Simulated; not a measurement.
## Nudged elastic band, with input and output: CH$_{8}$GaNO (part 2 of 2)

CH$_{8}$GaNO; RKS revPBE/def2-SVP. It belongs to a series of runs on one base structure; here: band between the two ends.

Geometry of the input (Å):
```
Ga -1.4522  -0.2774  0.3916
N  -0.0984  -1.2879  1.3407
H  -1.8029  -0.8463  -1.0468
H  -2.3376  0.6917  1.2694
H  0.7360  0.0859  0.5618
O  0.3802  0.8855  0.0328
C  1.0401  1.0356  -1.2276
H  0.0709  -2.2485  1.0189
H  -0.1743  -1.3207  2.3647
H  2.1086  1.3011  -1.0766
H  0.9798  0.1169  -1.8537
H  0.5500  1.8642  -1.7750
```

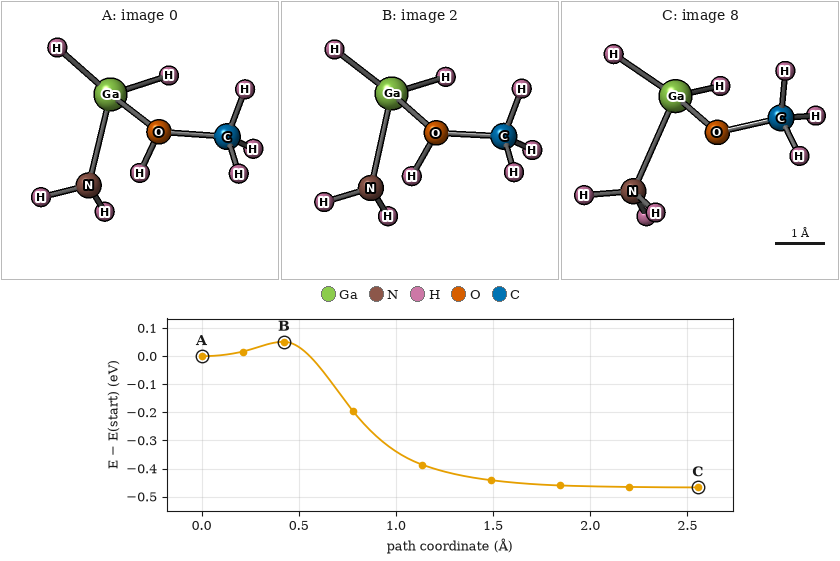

**Figure 1.** Images of the last band (counted from 0; ball-and-stick, seen at a tilt) above the energy along the path; the line is a cubic interpolation that uses the forces. The highest image is number 2, 0.051 eV above the start and 0.518 eV above the end (the climbing image); the end lies 0.467 eV below the start. The path is 2.55 Å long. The band converged in 18 iterations.

```
Total energy: -57067.12600270 eV, -2097.1781991119 hartree
Atom 0 at    -1.459787    -0.176566     0.319347 Å, force     0.003330    -0.001595     0.003380 eV/Å
Atom 1 at    -0.045764    -1.217275     1.286532 Å, force     0.003247     0.006687    -0.007469 eV/Å
Atom 2 at    -1.863538    -0.853807    -1.053618 Å, force    -0.000176     0.002379    -0.001586 eV/Å
Atom 3 at    -2.347824     0.713808     1.270549 Å, force     0.000062     0.001937    -0.001340 eV/Å
Atom 4 at     0.604035    -0.147553     0.657269 Å, force     0.001262    -0.008349     0.000650 eV/Å
Atom 5 at     0.347884     0.809426     0.041796 Å, force    -0.015750     0.010130     0.007983 eV/Å
Atom 6 at     1.024826     1.014917    -1.191220 Å, force     0.008007     0.003673    -0.018901 eV/Å
Atom 7 at     0.159313    -2.169003     0.958632 Å, force     0.000509    -0.005083     0.001935 eV/Å
Atom 8 at    -0.063705    -1.235046     2.313624 Å, force     0.000052    -0.005720     0.009384 eV/Å
Atom 9 at     2.086684     1.291243    -1.004644 Å, force    -0.001972    -0.001387     0.004841 eV/Å
Atom 10 at     1.008162     0.116734    -1.853901 Å, force    -0.000620     0.000814     0.001239 eV/Å
Atom 11 at     0.549814     1.853222    -1.744366 Å, force     0.002048    -0.003486    -0.000116 eV/Å
Dipole moment:     0.343844    -0.289828     0.021639 e Å
this run last wrote the band of iteration 18 to [file]
```

### The last band as extended XYZ (Å, eV, eV/Å)
```
12
Properties=species:S:1:pos:R:3:forces:R:3 image=0 energy=-57067.17713
Ga   -1.4522   -0.2774    0.3916   -0.0039   0.0098  -0.0092
N    -0.0984   -1.2879    1.3407   -0.0020   0.0034   0.0023
H    -1.8029   -0.8463   -1.0468    0.0024   0.0011   0.0092
H    -2.3376    0.6917    1.2694    0.0042  -0.0040  -0.0027
H     0.7360    0.0859    0.5618    0.0001  -0.0009   0.0050
O     0.3802    0.8855    0.0328   -0.0080  -0.0031   0.0154
C     1.0401    1.0356   -1.2276    0.0007  -0.0052  -0.0040
H     0.0709   -2.2485    1.0189    0.0011  -0.0107  -0.0064
H    -0.1743   -1.3207    2.3647    0.0001   0.0007   0.0051
H     2.1086    1.3011   -1.0766    0.0075   0.0053  -0.0016
H     0.9798    0.1169   -1.8537    0.0023  -0.0014  -0.0032
H     0.5500    1.8642   -1.7750   -0.0045   0.0051  -0.0099
12
Properties=species:S:1:pos:R:3:forces:R:3 image=1 energy=-57067.16071
Ga   -1.4674   -0.2395    0.3649   -0.0018  -0.0483   0.0355
N    -0.0750   -1.2510    1.3071   -0.0239  -0.0412   0.0190
H    -1.8512   -0.8527   -1.0451    0.0072   0.0042   0.0048
H    -2.3449    0.7095    1.2700    0.0018  -0.0062   0.0007
H     0.6627   -0.0103    0.5843    0.0534   0.1006  -0.0637
O     0.3593    0.8434    0.0373   -0.0094   0.0440   0.0169
C     1.0375    1.0194   -1.2050    0.0217   0.0048  -0.0297
H     0.1217   -2.2059    0.9840   -0.0342  -0.0199   0.0258
H    -0.1015   -1.2673    2.3340   -0.0281  -0.0382   0.0013
H     2.0995    1.2960   -1.0269    0.0102   0.0034  -0.0106
H     1.0069    0.1092   -1.8474   -0.0031  -0.0013   0.0067
H     0.5524    1.8494   -1.7571    0.0062  -0.0019  -0.0068
12
Properties=species:S:1:pos:R:3:forces:R:3 image=2 energy=-57067.12595
Ga   -1.4598   -0.1766    0.3193    0.0033  -0.0016   0.0034
N    -0.0458   -1.2173    1.2865    0.0032   0.0067  -0.0075
H    -1.8635   -0.8538   -1.0536   -0.0002   0.0024  -0.0016
H    -2.3478    0.7138    1.2705    0.0001   0.0019  -0.0013
H     0.6040   -0.1476    0.6573    0.0013  -0.0083   0.0006
O     0.3479    0.8094    0.0418   -0.0158   0.0101   0.0080
C     1.0248    1.0149   -1.1912    0.0080   0.0037  -0.0189
H     0.1593   -2.1690    0.9586    0.0005  -0.0051   0.0019
H    -0.0637   -1.2350    2.3136    0.0001  -0.0057   0.0094
H     2.0867    1.2912   -1.0046   -0.0020  -0.0014   0.0048
H     1.0082    0.1167   -1.8539   -0.0006   0.0008   0.0012
H     0.5498    1.8532   -1.7444    0.0020  -0.0035  -0.0001
12
Properties=species:S:1:pos:R:3:forces:R:3 image=3 energy=-57067.37250
Ga   -1.4265   -0.0646    0.2445    0.0907   0.2933  -0.2063
N    -0.0311   -1.2160    1.2830    0.0499   0.0379   0.0070
H    -1.8722   -0.8515   -1.0560   -0.0095  -0.0292  -0.0024
H    -2.3347    0.7059    1.2816    0.0211  -0.0181   0.0040
H     0.5893   -0.3956    0.8399   -0.0441  -0.6566   0.5004
O     0.3028    0.8520    0.0099   -0.1372   0.1195  -0.0921
C     0.9973    1.0413   -1.2002   -0.0757   0.0600  -0.0443
H     0.1877   -2.1565    0.9334    0.0907   0.0501  -0.0225
H    -0.0411   -1.2335    2.3096    0.0593   0.0402   0.0103
H     2.0658    1.2962   -0.9958   -0.0629   0.0146   0.0138
H     0.9983    0.1383   -1.8650   -0.0161   0.0346  -0.0262
H     0.5646    1.8842   -1.7851    0.0338   0.0537  -0.1417
12
Properties=species:S:1:pos:R:3:forces:R:3 image=4 energy=-57067.56292
Ga   -1.3791    0.0224    0.1951    0.0454   0.0536  -0.0380
N    -0.0535   -1.2688    1.3145   -0.0257  -0.0275   0.0422
H    -1.8606   -0.8248   -1.0593    0.0156   0.0027  -0.0055
H    -2.2893    0.7097    1.2919    0.0217  -0.0021  -0.0100
H     0.6767   -0.5779    1.0165    0.0609  -0.1314   0.1311
O     0.2742    0.9341   -0.0292   -0.0253   0.0697  -0.0409
C     0.9716    1.0881   -1.2399   -0.0264   0.0360  -0.0235
H     0.1731   -2.2015    0.9491    0.0055  -0.0260   0.0249
H    -0.0953   -1.3072    2.3399   -0.0403  -0.0444   0.0286
H     2.0444    1.3175   -1.0287   -0.0202   0.0228  -0.0229
H     0.9602    0.1763   -1.8936   -0.0188   0.0200  -0.0196
H     0.5776    1.9323   -1.8563    0.0075   0.0266  -0.0664
12
Properties=species:S:1:pos:R:3:forces:R:3 image=5 energy=-57067.61842
Ga   -1.3180    0.0472    0.1784    0.0216  -0.0015  -0.0020
N    -0.0646   -1.2962    1.3657   -0.0111  -0.0058   0.0255
H    -1.7943   -0.8318   -1.0588    0.0137   0.0010   0.0003
H    -2.2420    0.7103    1.2807    0.0099  -0.0024  -0.0044
H     0.7649   -0.6987    1.1942    0.0230  -0.0279   0.0344
O     0.2842    0.9956   -0.0687    0.0165   0.0239  -0.0264
C     0.9534    1.1313   -1.2977   -0.0163   0.0186   0.0059
H     0.1281   -2.2391    1.0041   -0.0098  -0.0123   0.0099
H    -0.2186   -1.3598    2.3802   -0.0345  -0.0230   0.0117
H     2.0314    1.3612   -1.1157   -0.0022   0.0121  -0.0219
H     0.9238    0.2120   -1.9397   -0.0063   0.0065  -0.0158
H     0.5517    1.9680   -1.9227   -0.0043   0.0107  -0.0172
12
Properties=species:S:1:pos:R:3:forces:R:3 image=6 energy=-57067.63726
Ga   -1.2494    0.0415    0.1701   -0.0001   0.0039  -0.0084
N    -0.0871   -1.3197    1.4300   -0.0049   0.0090   0.0154
H    -1.7221   -0.8634   -1.0513    0.0074  -0.0059   0.0018
H    -2.1900    0.7278    1.2464    0.0054  -0.0021   0.0010
H     0.8024   -0.7997    1.3443    0.0045  -0.0100   0.0070
O     0.3481    0.9775   -0.0998    0.0151   0.0000  -0.0097
C     0.9465    1.1726   -1.3571   -0.0126   0.0007   0.0172
H     0.0633   -2.2739    1.0772   -0.0018  -0.0063  -0.0005
H    -0.3348   -1.3805    2.4263   -0.0114  -0.0036   0.0005
H     2.0288    1.4154   -1.2264    0.0043   0.0045  -0.0096
H     0.8957    0.2777   -2.0311   -0.0019   0.0026  -0.0125
H     0.4986    2.0249   -1.9286   -0.0041   0.0072  -0.0021
12
Properties=species:S:1:pos:R:3:forces:R:3 image=7 energy=-57067.64258
Ga   -1.2046   -0.0041    0.1433   -0.0005   0.0014  -0.0027
N    -0.1083   -1.3208    1.4909    0.0004   0.0011   0.0019
H    -1.6597   -0.9504   -1.0541    0.0019  -0.0029   0.0008
H    -2.1718    0.7372    1.1605    0.0009  -0.0006  -0.0008
H     0.8057   -0.8456    1.4039   -0.0008  -0.0026   0.0004
O     0.4242    0.8787   -0.1263    0.0054  -0.0013  -0.0039
C     0.9441    1.2027   -1.3910   -0.0032  -0.0009   0.0069
H     0.0083   -2.2967    1.1882   -0.0006   0.0000   0.0016
H    -0.3854   -1.3223    2.4813   -0.0021   0.0008   0.0011
H     2.0359    1.4225   -1.3064    0.0008  -0.0001  -0.0026
H     0.8382    0.3841   -2.1502   -0.0019   0.0020  -0.0045
H     0.4735    2.1147   -1.8402   -0.0004   0.0031   0.0018
12
Properties=species:S:1:pos:R:3:forces:R:3 image=8 energy=-57067.64425
Ga   -1.1809   -0.0631    0.1121    0.0026   0.0042  -0.0023
N    -0.1156   -1.3104    1.5336    0.0056  -0.0004  -0.0011
H    -1.6215   -1.0544   -1.0546    0.0011  -0.0019   0.0017
H    -2.1708    0.7315    1.0673   -0.0034   0.0022   0.0015
H     0.8101   -0.8663    1.4071   -0.0053  -0.0006  -0.0005
O     0.4742    0.7736   -0.1590    0.0055  -0.0017  -0.0050
C     0.9383    1.2265   -1.4053   -0.0060  -0.0011   0.0032
H    -0.0287   -2.3080    1.2998   -0.0011   0.0027   0.0049
H    -0.3867   -1.2327    2.5226   -0.0002  -0.0036  -0.0050
H     2.0424    1.3897   -1.3622   -0.0012   0.0014  -0.0009
H     0.7522    0.5091   -2.2471    0.0006   0.0036   0.0029
H     0.4871    2.2047   -1.7143    0.0018  -0.0048   0.0007
```

### Key numbers

| quantity | value |
| --- | --- |
| outcome | converged |
| highest image above the start | 0.051 eV |
| highest image above the end | 0.518 eV |
| hardware | 2 threads of Arm Neoverse V1, 24 GiB of memory available, shared host |
| wall time | 4.7 min (CPU time 9.2 min) |
| peak memory | 0.16 GiB |

Whether the highest image is a saddle point, and of what order, was not checked.
